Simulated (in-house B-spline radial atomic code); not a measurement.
The Hg⁺ ion; electrons: [Xe] 4f14 5d10 6s1 (high spin). All runs are non-relativistic, spin-polarised and spherical, computed with an in-house B-spline radial code. Hartree-Fock is the average over the configuration. Wanted, and plotted below: the eigenvalue (eV) of the 5d down orbital by 5 methods.

The deepest is Hartree-Fock (−27.3) and the shallowest exchange-only LDA (−18.9), a spread of 8.35 eV. In order (eV): Hartree-Fock (−27.3), B3LYP (−21.8), LDA (VWN5) (−20.5), PBE (−20.2), exchange-only LDA (−18.9). On the whole, exact exchange removes self-interaction and deepens occupied levels.

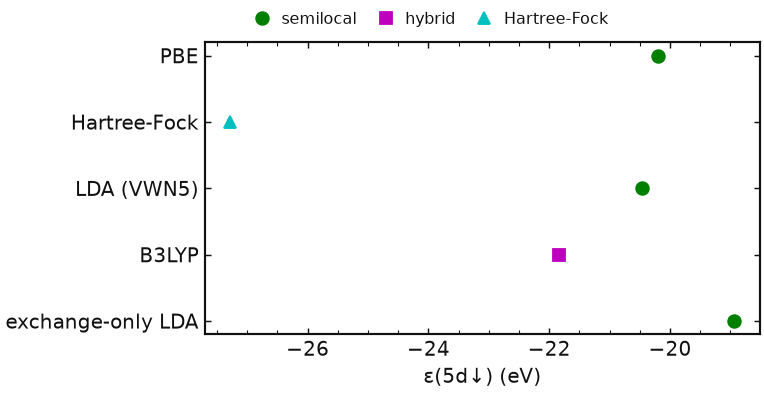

Cost: 5 timed runs behind this took 0.27 to 0.52 s of wall time each (median 0.47 s), on one thread (processor not recorded).
